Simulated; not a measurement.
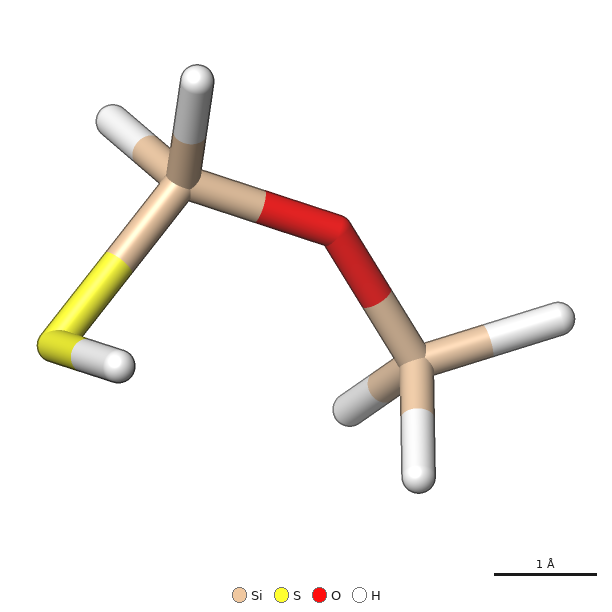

The picture shows a molecular structure as a stick model. Every bond is drawn as one stick, whatever its order.

The geometry was computed by an optimisation with PBE0-D4/def2-TZVP.

Which formula does it have?

H6OSSi2, 10 atoms: 6 hydrogen, 1 oxygen, 1 sulfur and 2 silicon.

Give the symmetry (Schoenflies symbol).

C1.

How many sets of symmetry-equivalent atoms are there?

10: 1 Si, 1 S, 1 O, 1 Si, 1 H, 1 H, 1 H, 1 H, 1 H, 1 H.

Count the bonded pairs by element.

5 Si–H, 2 O–Si, 1 S–Si, 1 S–H. Sticks follow a distance rule.

More results for the same structure follow; atom numbers are the same in all pictures, views and colours differ.

Vibrations

Harmonic vibrations computed with RKS PBE0-D4/def2-TZVP at a stationary point of the same level.

How many vibrational modes are there, and where do they lie?

24 modes: 40, 65, 76, 218, 273, 503, 520, 627, 719, 732, 751, 799, 890, 945, 954, 955, 988, 1108, 2228, 2233, 2245, 2248, 2256, 2708 cm⁻¹.

Dipole moment

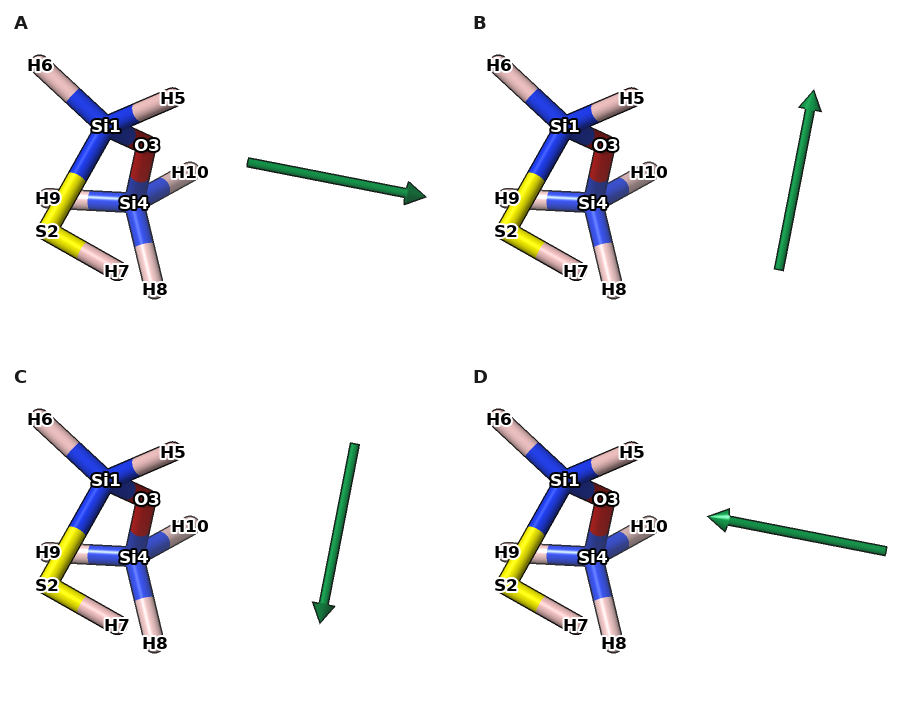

The same molecule four times, each with an arrow. Properties computed with RKS PBE0-D4/def2-TZVP.

Which arrow points along the dipole moment, from the negative to the positive end?

A. The dipole moment is 0.71 D; it points from the side of H6 to the side of H10 (the outermost atoms at the two ends).

Electronic properties

Properties computed with RKS PBE0-D4/def2-TZVPP.

What does the calculation give?

- HOMO energy (Kohn–Sham orbital): −7.79 eV
- LUMO energy (Kohn–Sham orbital): −0.07 eV
- HOMO–LUMO gap: 7.71 eV
- dispersion correction: −20.4 kJ/mol

Wall times with 10 atoms in the input: PBE0-D4/def2-TZVPP, 2.4 s; PBE0-D4/def2-TZVP relaxation, 9 s; PBE0-D4/def2-TZVP vibrational analysis, 97 s. They ran on 4 threads of Arm Neoverse V2. Launch command: `dft run in.yaml --threads 4 --pin off --events-out ev --progress --plain --max-ram 9574MiB`. The times give a sense of scale, and aren't a controlled comparison. The hosts were shared, so the times are rough. The program was a development build.
